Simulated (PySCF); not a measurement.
# C2H5GaO: NMR shifts at several levels of theory

How much do the NMR shifts of C2H5GaO (`C=C[O][GaH2]`) depend on the level of theory, and what does each level cost?

Computed with PySCF 2.14.0, with density-fitted response routines of our own, on a single molecule in the gas phase. Atoms are numbered from 0 throughout.

1 further run of the same task is left out (for a known fault of the program). Runs told in other sessions of the task aren't counted.

### 1 The molecule as given

9 atoms, charge 0, multiplicity 1; geometry from: PBE0-D3(BJ)/def2-SVP.

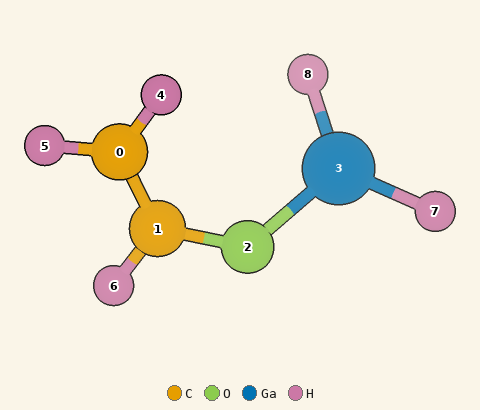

The starting geometry (carbon amber, oxygen green, gallium blue, hydrogen pink), atoms numbered.

### 2 Nuclear shieldings: HF/pcSseg-2

What the job is given:

```
{"job": {"kind": "nmr", "xc": "HF", "basis": "pcSseg-2", "pop": false}, "charge": 0, "multiplicity": 1}
C     -1.398223    -0.341457     0.564172
C     -0.465008    -0.970308    -0.159803
O      0.840771    -0.677822    -0.216774
Ga     1.605503     0.957329    -0.236359
H     -1.157257     0.509395     1.208492
H     -2.433002    -0.685075     0.534287
H     -0.733084    -1.843120    -0.772192
H      3.144346     0.869159    -0.029254
H      0.653978     2.164818    -0.499088
```

With the program's defaults for keys left out, this is: GIAO HF/pcSseg-2 NMR shielding, non-relativistic, gas phase.

Run with:

```sh
$ OMP_NUM_THREADS=1 python probes_run.py task.json out
```

The driver reads the jobs from task.json and runs them one after another.

Standard output:

```text
final grid: 73776 points
cycle   1  E = -2076.7196317282  dE = -1.859e-01  |g| = 7.949e-01  |ddm| = 2.011e+00
cycle   2  E = -2076.7794842818  dE = -5.985e-02  |g| = 6.025e-01  |ddm| = 5.221e-01
cycle   3  E = -2076.8161166334  dE = -3.663e-02  |g| = 7.156e-02  |ddm| = 2.194e-01
cycle   4  E = -2076.8174763838  dE = -1.360e-03  |g| = 2.278e-02  |ddm| = 7.821e-02
cycle   5  E = -2076.8175979565  dE = -1.216e-04  |g| = 6.463e-03  |ddm| = 2.016e-02
cycle   6  E = -2076.8176088253  dE = -1.087e-05  |g| = 1.642e-03  |ddm| = 6.463e-03
cycle   7  E = -2076.8176097791  dE = -9.538e-07  |g| = 6.674e-04  |ddm| = 1.726e-03
cycle   8  E = -2076.8176100177  dE = -2.386e-07  |g| = 2.211e-04  |ddm| = 8.789e-04
cycle   9  E = -2076.8176100499  dE = -3.213e-08  |g| = 5.770e-05  |ddm| = 4.139e-04
cycle  10  E = -2076.8176100527  dE = -2.820e-09  |g| = 1.966e-05  |ddm| = 1.345e-04
cycle  11  E = -2076.8176100530  dE = -2.988e-10  |g| = 6.128e-06  |ddm| = 4.018e-05
converged SCF energy = -2076.8176100530

GIAO shielding tensors (ppm)
atom      isotropic    diamagn.    paramagn.     s11        s22        s33       span
  0 C       98.063     253.750    -155.687     -7.005    140.114    161.080    168.084
  1 C       24.965     246.052    -221.087   -103.416     61.161    117.151    220.567
  2 O      187.365     387.696    -200.332     84.450    164.354    313.290    228.840
  3 Ga    1574.634    2638.403   -1063.769   1411.160   1475.500   1837.241    426.081
  4 H       27.577      33.035      -5.458     24.589     26.186     31.956      7.367
  5 H       27.641      30.015      -2.374     25.874     26.133     30.916      5.042
  6 H       24.713      29.585      -4.872     21.568     24.919     27.653      6.085
  7 H       26.918      28.275      -1.357     21.193     21.527     38.035     16.842
  8 H       26.730      28.763      -2.033     21.158     22.351     36.682     15.524
```

Wall time 16 s (1 thread of Arm Neoverse V1, shared host); peak memory 0.92 GiB.

The references, computed at this level on geometries of the same kind, shield at (ppm): ¹H TMS 31.68, ¹³C TMS 191.5, ¹⁷O H2O 326.3, ⁷¹Ga GaH4- 1831. Their shielding less the atom's gives the shift. The references are single molecules in the gas phase, so shifts against H2O, NH3, PH3, H3PO4 or CFCl3 are not on the usual liquid scales and can be off by tens of ppm. Shifts against hydride references such as AlH4− lie on their own scale. Atoms listed in one row are averaged.

```csv
atoms,environment,σ (ppm),δ (ppm)
C1,alkene carbon bearing oxygen,25.0,166.5
C0,β carbon of an enol-ether or enamine type C=C,98.1,93.4
H6,hydrogen on an alkene carbon bearing oxygen,24.71,6.97
"H7, H8",hydrogen on a Ga bonded to O,26.82,4.86
H4,hydrogen on a β carbon of an enol-ether or enamine type C=C,27.58,4.11
H5,hydrogen on a β carbon of an enol-ether or enamine type C=C,27.64,4.04
O2,"oxygen bonded to C, Ga",187.4,139.0
Ga3,"Ga bonded to O, 2 H",1575,256
```

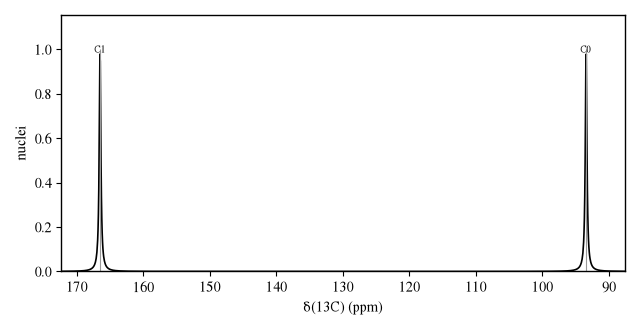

¹³C lines at the computed shifts, without couplings. Lines are broadened to a width of 0.29 ppm (Lorentzian).

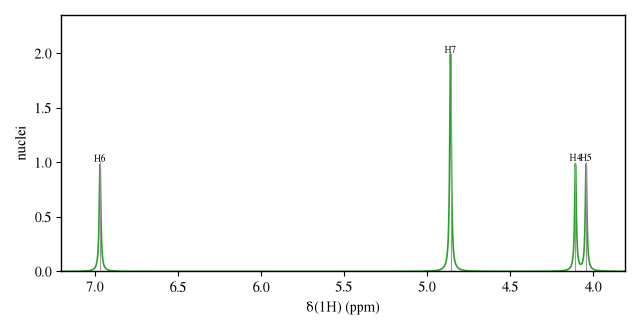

¹H lines at the computed shifts, without couplings. Lines are broadened to a width of 0.01 ppm (Lorentzian).

### 3 NMR shieldings: LDA/pcSseg-2

Same as in step 2 but for these lines:

```diff
@@ -1,2 +1,2 @@
-{"job": {"kind": "nmr", "xc": "HF", "basis": "pcSseg-2", "pop": false}, "charge": 0, "multiplicity": 1}
+{"job": {"kind": "nmr", "xc": "LDA", "basis": "pcSseg-2", "pop": false}, "charge": 0, "multiplicity": 1}
 C     -1.398223    -0.341457     0.564172
```

Level: GIAO LDA/pcSseg-2 NMR shielding, non-relativistic, gas phase.

Standard output:

```text
coarse grid: 35320 points
cycle   1  E = -2074.8392022122  dE = -1.510e-01  |g| = 1.762e+00  |ddm| = 2.241e+00
cycle   2  E = -2072.5422723439  dE =  2.297e+00  |g| = 3.833e+00  |ddm| = 2.868e+00
cycle   3  E = -2074.8866507639  dE = -2.344e+00  |g| = 1.037e+00  |ddm| = 2.795e+00
cycle   4  E = -2075.0873327834  dE = -2.007e-01  |g| = 2.563e-01  |ddm| = 6.192e-01
cycle   5  E = -2075.0834449753  dE =  3.888e-03  |g| = 2.738e-01  |ddm| = 4.173e-01
cycle   6  E = -2075.1049974319  dE = -2.155e-02  |g| = 5.970e-02  |ddm| = 2.086e-01
cycle   7  E = -2075.1057268304  dE = -7.294e-04  |g| = 1.860e-02  |ddm| = 4.895e-02
cycle   8  E = -2075.1057914278  dE = -6.460e-05  |g| = 5.724e-03  |ddm| = 1.181e-02
cycle   9  E = -2075.1057993458  dE = -7.918e-06  |g| = 7.701e-04  |ddm| = 4.799e-03
final grid: 73776 points
cycle  10  E = -2075.1058173963  dE =  5.513e-08  |g| = 1.255e-03  |ddm| = 2.139e-03
cycle  11  E = -2075.1058169033  dE =  4.931e-07  |g| = 2.482e-03  |ddm| = 1.723e-03
cycle  12  E = -2075.1058176062  dE = -7.029e-07  |g| = 3.104e-04  |ddm| = 9.593e-04
cycle  13  E = -2075.1058176253  dE = -1.908e-08  |g| = 1.361e-04  |ddm| = 2.812e-04
cycle  14  E = -2075.1058176285  dE = -3.267e-09  |g| = 2.723e-05  |ddm| = 8.386e-05
cycle  15  E = -2075.1058176287  dE = -2.046e-10  |g| = 4.861e-06  |ddm| = 1.994e-05
converged SCF energy = -2075.1058176287

GIAO shielding tensors (ppm)
atom      isotropic    diamagn.    paramagn.     s11        s22        s33       span
  0 C       82.825     256.323    -173.498     -7.818    109.231    147.061    154.879
  1 C        7.921     247.756    -239.835   -101.640     34.788     90.616    192.257
  2 O       45.292     387.135    -341.843   -148.127     44.947    239.056    387.183
  3 Ga    1205.030    2639.465   -1434.435    960.439   1195.299   1459.353    498.914
  4 H       26.402      32.071      -5.669     23.442     25.686     30.078      6.636
  5 H       26.701      30.130      -3.428     25.198     25.572     29.334      4.135
  6 H       23.323      29.199      -5.876     20.527     23.446     25.996      5.470
  7 H       24.694      26.994      -2.300     18.950     19.528     35.603     16.653
  8 H       24.351      27.387      -3.036     18.790     19.996     34.266     15.476
```

Wall time 31 s (1 thread of Arm Neoverse V1, shared host); peak memory 0.77 GiB.

This run: δ C1 172.4, C0 97.5, O2 289.1, Ga3 456, H6 7.45, H7 6.25 ppm (means over like atoms).

### 4 Nuclear shieldings: PBE/pcSseg-2

Same as in step 3 but for these lines:

```diff
@@ -1,2 +1,2 @@
-{"job": {"kind": "nmr", "xc": "LDA", "basis": "pcSseg-2", "pop": false}, "charge": 0, "multiplicity": 1}
+{"job": {"kind": "nmr", "xc": "PBE", "basis": "pcSseg-2", "pop": false}, "charge": 0, "multiplicity": 1}
 C     -1.398223    -0.341457     0.564172
```

With the program's defaults for keys left out, this is: GIAO PBE/pcSseg-2 NMR shielding, non-relativistic, gas phase.

Standard output:

```text
coarse grid: 35320 points
cycle   1  E = -2078.6555977101  dE = -1.467e-01  |g| = 1.671e+00  |ddm| = 2.120e+00
cycle   2  E = -2076.4450926023  dE =  2.211e+00  |g| = 3.687e+00  |ddm| = 2.919e+00
cycle   3  E = -2078.7135848683  dE = -2.268e+00  |g| = 9.783e-01  |ddm| = 2.830e+00
cycle   4  E = -2078.8943100811  dE = -1.807e-01  |g| = 2.484e-01  |ddm| = 6.132e-01
cycle   5  E = -2078.8929062211  dE =  1.404e-03  |g| = 2.471e-01  |ddm| = 3.827e-01
cycle   6  E = -2078.9104318328  dE = -1.753e-02  |g| = 5.376e-02  |ddm| = 1.884e-01
cycle   7  E = -2078.9110084445  dE = -5.766e-04  |g| = 1.651e-02  |ddm| = 4.290e-02
cycle   8  E = -2078.9110595245  dE = -5.108e-05  |g| = 5.127e-03  |ddm| = 1.078e-02
cycle   9  E = -2078.9110659684  dE = -6.444e-06  |g| = 6.292e-04  |ddm| = 4.408e-03
final grid: 73776 points
cycle  10  E = -2078.9110988817  dE =  7.894e-09  |g| = 9.439e-04  |ddm| = 2.222e-03
cycle  11  E = -2078.9110985119  dE =  3.698e-07  |g| = 1.893e-03  |ddm| = 1.389e-03
cycle  12  E = -2078.9110990115  dE = -4.996e-07  |g| = 3.261e-04  |ddm| = 8.649e-04
cycle  13  E = -2078.9110990341  dE = -2.260e-08  |g| = 1.103e-04  |ddm| = 2.832e-04
cycle  14  E = -2078.9110990364  dE = -2.265e-09  |g| = 2.168e-05  |ddm| = 7.158e-05
cycle  15  E = -2078.9110990365  dE = -1.310e-10  |g| = 4.198e-06  |ddm| = 1.654e-05
converged SCF energy = -2078.9110990365

GIAO shielding tensors (ppm)
atom      isotropic    diamagn.    paramagn.     s11        s22        s33       span
  0 C       86.452     255.860    -169.409     -1.316    114.002    146.669    147.985
  1 C       12.874     247.946    -235.072    -93.508     40.631     91.499    185.007
  2 O       61.460     387.290    -325.830   -115.343     59.621    240.101    355.444
  3 Ga    1292.380    2639.782   -1347.402   1095.537   1253.415   1528.188    432.652
  4 H       26.930      32.737      -5.807     24.009     26.183     30.598      6.590
  5 H       27.197      30.174      -2.977     25.680     26.025     29.886      4.206
  6 H       23.820      29.324      -5.503     21.099     23.992     26.370      5.271
  7 H       25.482      27.788      -2.306     19.772     20.300     36.373     16.601
  8 H       25.161      28.343      -3.182     19.634     20.765     35.082     15.448
```

It took 36 s on 1 thread of Arm Neoverse V1, shared host; peak memory 0.82 GiB.

In short: δ C1 166.5, C0 92.9, O2 266.4, Ga3 385, H6 7.36, H7 5.86 ppm (means over like atoms).

### 5 Shielding tensors: BLYP/pcSseg-2

Same as in step 4 but for these lines:

```diff
@@ -1,2 +1,2 @@
-{"job": {"kind": "nmr", "xc": "PBE", "basis": "pcSseg-2", "pop": false}, "charge": 0, "multiplicity": 1}
+{"job": {"kind": "nmr", "xc": "BLYP", "basis": "pcSseg-2", "pop": false}, "charge": 0, "multiplicity": 1}
 C     -1.398223    -0.341457     0.564172
```

Level: GIAO BLYP/pcSseg-2 NMR shielding, non-relativistic, gas phase.

Standard output:

```text
coarse grid: 35320 points
cycle   1  E = -2079.1405779954  dE = -1.227e-01  |g| = 1.730e+00  |ddm| = 2.119e+00
cycle   2  E = -2076.6064495092  dE =  2.534e+00  |g| = 3.878e+00  |ddm| = 3.327e+00
cycle   3  E = -2079.1972358899  dE = -2.591e+00  |g| = 1.038e+00  |ddm| = 3.234e+00
cycle   4  E = -2079.4015444708  dE = -2.043e-01  |g| = 2.592e-01  |ddm| = 6.509e-01
cycle   5  E = -2079.3992562353  dE =  2.288e-03  |g| = 2.634e-01  |ddm| = 4.095e-01
cycle   6  E = -2079.4191213890  dE = -1.987e-02  |g| = 5.747e-02  |ddm| = 2.040e-01
cycle   7  E = -2079.4197856465  dE = -6.643e-04  |g| = 1.776e-02  |ddm| = 4.662e-02
cycle   8  E = -2079.4198447472  dE = -5.910e-05  |g| = 5.485e-03  |ddm| = 1.191e-02
cycle   9  E = -2079.4198522620  dE = -7.515e-06  |g| = 6.762e-04  |ddm| = 4.821e-03
final grid: 73776 points
cycle  10  E = -2079.4198696767  dE =  2.266e-08  |g| = 1.055e-03  |ddm| = 2.227e-03
cycle  11  E = -2079.4198692630  dE =  4.137e-07  |g| = 2.097e-03  |ddm| = 1.593e-03
cycle  12  E = -2079.4198698364  dE = -5.734e-07  |g| = 3.520e-04  |ddm| = 9.244e-04
cycle  13  E = -2079.4198698622  dE = -2.585e-08  |g| = 1.203e-04  |ddm| = 3.054e-04
cycle  14  E = -2079.4198698649  dE = -2.654e-09  |g| = 2.294e-05  |ddm| = 7.945e-05
cycle  15  E = -2079.4198698650  dE = -1.528e-10  |g| = 4.893e-06  |ddm| = 1.806e-05
converged SCF energy = -2079.4198698650

GIAO shielding tensors (ppm)
atom      isotropic    diamagn.    paramagn.     s11        s22        s33       span
  0 C       83.106     254.256    -171.151     -4.312    110.764    142.865    147.177
  1 C        7.839     246.013    -238.174    -99.635     36.431     86.722    186.356
  2 O       52.675     388.624    -335.949   -130.565     54.629    233.961    364.526
  3 Ga    1280.924    2639.331   -1358.407   1083.599   1247.202   1511.970    428.371
  4 H       27.168      32.766      -5.598     24.297     26.404     30.803      6.506
  5 H       27.473      30.575      -3.102     25.973     26.319     30.127      4.154
  6 H       24.032      29.637      -5.605     21.363     24.096     26.637      5.275
  7 H       25.689      27.916      -2.227     20.001     20.510     36.556     16.555
  8 H       25.361      28.339      -2.978     19.842     20.987     35.254     15.411
```

Wall time 35 s (1 thread of Arm Neoverse V1, shared host); peak memory 0.79 GiB.

Key values: δ C1 167.2, C0 91.9, O2 272.5, Ga3 379, H6 7.34, H7 5.85 ppm (means over like atoms).

### 6 Shielding tensors: BP86/pcSseg-2

Same as in step 5 but for these lines:

```diff
@@ -1,2 +1,2 @@
-{"job": {"kind": "nmr", "xc": "BLYP", "basis": "pcSseg-2", "pop": false}, "charge": 0, "multiplicity": 1}
+{"job": {"kind": "nmr", "xc": "BP86", "basis": "pcSseg-2", "pop": false}, "charge": 0, "multiplicity": 1}
 C     -1.398223    -0.341457     0.564172
```

Level: GIAO BP86/pcSseg-2 NMR shielding, non-relativistic, gas phase.

Standard output:

```text
coarse grid: 35320 points
cycle   1  E = -2079.4034600691  dE = -1.420e-01  |g| = 1.670e+00  |ddm| = 2.109e+00
cycle   2  E = -2077.1855271929  dE =  2.218e+00  |g| = 3.698e+00  |ddm| = 2.786e+00
cycle   3  E = -2079.4650860946  dE = -2.280e+00  |g| = 9.659e-01  |ddm| = 2.693e+00
cycle   4  E = -2079.6416746520  dE = -1.766e-01  |g| = 2.540e-01  |ddm| = 6.015e-01
cycle   5  E = -2079.6418051001  dE = -1.304e-04  |g| = 2.390e-01  |ddm| = 3.809e-01
cycle   6  E = -2079.6582552912  dE = -1.645e-02  |g| = 5.427e-02  |ddm| = 1.852e-01
cycle   7  E = -2079.6588423761  dE = -5.871e-04  |g| = 1.706e-02  |ddm| = 4.261e-02
cycle   8  E = -2079.6588960386  dE = -5.366e-05  |g| = 5.379e-03  |ddm| = 1.102e-02
cycle   9  E = -2079.6589030091  dE = -6.970e-06  |g| = 6.795e-04  |ddm| = 4.346e-03
final grid: 73776 points
cycle  10  E = -2079.6589241549  dE =  4.372e-08  |g| = 1.108e-03  |ddm| = 2.090e-03
cycle  11  E = -2079.6589235512  dE =  6.036e-07  |g| = 2.373e-03  |ddm| = 1.603e-03
cycle  12  E = -2079.6589243158  dE = -7.646e-07  |g| = 3.970e-04  |ddm| = 1.087e-03
cycle  13  E = -2079.6589243512  dE = -3.537e-08  |g| = 1.143e-04  |ddm| = 3.153e-04
cycle  14  E = -2079.6589243536  dE = -2.421e-09  |g| = 2.293e-05  |ddm| = 7.648e-05
cycle  15  E = -2079.6589243538  dE = -1.532e-10  |g| = 4.394e-06  |ddm| = 1.747e-05
converged SCF energy = -2079.6589243538

GIAO shielding tensors (ppm)
atom      isotropic    diamagn.    paramagn.     s11        s22        s33       span
  0 C       86.275     255.816    -169.541     -1.219    113.680    146.364    147.584
  1 C       13.025     247.651    -234.626    -93.287     40.886     91.477    184.764
  2 O       60.880     386.700    -325.820   -118.000     60.636    240.004    358.004
  3 Ga    1280.589    2639.890   -1359.301   1081.410   1246.012   1514.344    432.935
  4 H       26.992      32.678      -5.686     24.102     26.238     30.637      6.534
  5 H       27.255      30.255      -3.000     25.756     26.068     29.942      4.186
  6 H       23.897      29.374      -5.477     21.192     24.079     26.420      5.228
  7 H       25.467      27.748      -2.281     19.762     20.293     36.346     16.584
  8 H       25.149      28.239      -3.091     19.627     20.750     35.068     15.441
```

It took 35 s on 1 thread of Arm Neoverse V1, shared host; peak memory 0.82 GiB.

This run: δ C1 166.1, C0 92.9, O2 265.2, Ga3 384, H6 7.34, H7 5.93 ppm (means over like atoms).

### 7 NMR shieldings: OPBE/pcSseg-2

Same as in step 6 but for these lines:

```diff
@@ -1,2 +1,2 @@
-{"job": {"kind": "nmr", "xc": "BP86", "basis": "pcSseg-2", "pop": false}, "charge": 0, "multiplicity": 1}
+{"job": {"kind": "nmr", "xc": "OPBE", "basis": "pcSseg-2", "pop": false}, "charge": 0, "multiplicity": 1}
 C     -1.398223    -0.341457     0.564172
```

Level: GIAO OPBE/pcSseg-2 NMR shielding, non-relativistic, gas phase.

Standard output:

```text
coarse grid: 35320 points
cycle   1  E = -2079.6598391314  dE = -2.224e-01  |g| = 1.310e+00  |ddm| = 2.119e+00
cycle   2  E = -2078.0169499697  dE =  1.643e+00  |g| = 3.010e+00  |ddm| = 2.684e+00
cycle   3  E = -2079.7319754020  dE = -1.715e+00  |g| = 7.246e-01  |ddm| = 2.571e+00
cycle   4  E = -2079.8278446184  dE = -9.587e-02  |g| = 2.749e-01  |ddm| = 5.474e-01
cycle   5  E = -2079.8374082548  dE = -9.564e-03  |g| = 1.651e-01  |ddm| = 3.040e-01
cycle   6  E = -2079.8451464435  dE = -7.738e-03  |g| = 4.551e-02  |ddm| = 1.278e-01
cycle   7  E = -2079.8455021871  dE = -3.557e-04  |g| = 1.113e-02  |ddm| = 2.955e-02
cycle   8  E = -2079.8455235259  dE = -2.134e-05  |g| = 4.297e-03  |ddm| = 8.105e-03
cycle   9  E = -2079.8455278910  dE = -4.365e-06  |g| = 5.234e-04  |ddm| = 3.647e-03
final grid: 73776 points
cycle  10  E = -2079.8455993555  dE = -4.248e-08  |g| = 7.206e-04  |ddm| = 2.706e-03
cycle  11  E = -2079.8455991663  dE =  1.892e-07  |g| = 1.138e-03  |ddm| = 1.224e-03
cycle  12  E = -2079.8455994761  dE = -3.098e-07  |g| = 1.806e-04  |ddm| = 7.333e-04
cycle  13  E = -2079.8455994832  dE = -7.039e-09  |g| = 5.843e-05  |ddm| = 1.394e-04
cycle  14  E = -2079.8455994840  dE = -8.608e-10  |g| = 2.179e-05  |ddm| = 5.042e-05
converged SCF energy = -2079.8455994840

GIAO shielding tensors (ppm)
atom      isotropic    diamagn.    paramagn.     s11        s22        s33       span
  0 C       93.833     257.540    -163.706      7.372    122.065    152.063    144.691
  1 C       24.550     250.618    -226.069    -77.479     52.209     98.919    176.398
  2 O       97.284     386.882    -289.599    -48.371     86.000    254.222    302.593
  3 Ga    1365.565    2641.971   -1276.407   1194.696   1294.837   1607.161    412.466
  4 H       27.017      33.220      -6.203     24.086     26.216     30.749      6.663
  5 H       27.151      29.659      -2.508     25.637     25.976     29.839      4.202
  6 H       23.934      29.057      -5.123     21.134     24.345     26.322      5.188
  7 H       25.806      28.129      -2.322     20.131     20.587     36.701     16.570
  8 H       25.542      29.114      -3.572     20.073     21.068     35.485     15.412
```

Run time: 34 s. Hardware: 1 thread of Arm Neoverse V1, shared host; peak memory 0.78 GiB.

Key values: δ C1 159.9, C0 90.6, O2 231.9, Ga3 330, H6 7.27, H7 5.52 ppm (means over like atoms).

### 8 Nuclear shieldings: KT2/pcSseg-2

Same as in step 7 but for these lines:

```diff
@@ -1,2 +1,2 @@
-{"job": {"kind": "nmr", "xc": "OPBE", "basis": "pcSseg-2", "pop": false}, "charge": 0, "multiplicity": 1}
+{"job": {"kind": "nmr", "xc": "KT2", "basis": "pcSseg-2", "pop": false}, "charge": 0, "multiplicity": 1}
 C     -1.398223    -0.341457     0.564172
```

With the program's defaults for keys left out, this is: GIAO KT2/pcSseg-2 NMR shielding, non-relativistic, gas phase.

Standard output:

```text
coarse grid: 35320 points
cycle   1  E = -2089.8264421060  dE = -1.740e-01  |g| = 1.099e+00  |ddm| = 2.123e+00
cycle   2  E = -2087.8891592527  dE =  1.937e+00  |g| = 2.926e+00  |ddm| = 2.720e+00
cycle   3  E = -2089.9266749784  dE = -2.038e+00  |g| = 5.617e-01  |ddm| = 2.582e+00
cycle   4  E = -2089.9750647642  dE = -4.839e-02  |g| = 3.526e-01  |ddm| = 5.421e-01
cycle   5  E = -2090.0005688948  dE = -2.550e-02  |g| = 1.039e-01  |ddm| = 3.027e-01
cycle   6  E = -2090.0037016296  dE = -3.133e-03  |g| = 3.991e-02  |ddm| = 9.752e-02
cycle   7  E = -2090.0039469354  dE = -2.453e-04  |g| = 8.951e-03  |ddm| = 2.233e-02
cycle   8  E = -2090.0039591677  dE = -1.223e-05  |g| = 3.096e-03  |ddm| = 6.658e-03
cycle   9  E = -2090.0039615266  dE = -2.359e-06  |g| = 5.878e-04  |ddm| = 2.609e-03
final grid: 73776 points
cycle  10  E = -2090.0039691862  dE =  3.805e-08  |g| = 9.050e-04  |ddm| = 2.078e-03
cycle  11  E = -2090.0039687677  dE =  4.185e-07  |g| = 1.567e-03  |ddm| = 1.687e-03
cycle  12  E = -2090.0039693807  dE = -6.130e-07  |g| = 2.738e-04  |ddm| = 1.111e-03
cycle  13  E = -2090.0039693987  dE = -1.808e-08  |g| = 6.873e-05  |ddm| = 1.986e-04
cycle  14  E = -2090.0039693997  dE = -9.622e-10  |g| = 1.862e-05  |ddm| = 4.963e-05
converged SCF energy = -2090.0039693997

GIAO shielding tensors (ppm)
atom      isotropic    diamagn.    paramagn.     s11        s22        s33       span
  0 C       95.628     256.768    -161.140     14.350    122.110    150.423    136.073
  1 C       23.302     247.972    -224.670    -75.882     50.708     95.080    170.962
  2 O       65.262     385.774    -320.513   -111.237     67.199    239.824    351.061
  3 Ga    1345.843    2644.615   -1298.772   1153.508   1306.836   1577.184    423.676
  4 H       27.003      33.070      -6.066     24.141     26.284     30.584      6.444
  5 H       27.349      29.681      -2.332     25.716     25.930     30.402      4.686
  6 H       23.881      28.624      -4.744     21.128     24.340     26.173      5.045
  7 H       25.545      27.844      -2.298     19.901     20.384     36.352     16.451
  8 H       25.216      28.365      -3.149     19.749     20.870     35.029     15.280
```

Wall time 34 s (1 thread of Arm Neoverse V1, shared host); peak memory 0.78 GiB.

Key values: δ C1 159.0, C0 86.7, O2 259.1, Ga3 374, H6 7.30, H7 5.80 ppm (means over like atoms).

[end of part 1 of 2]
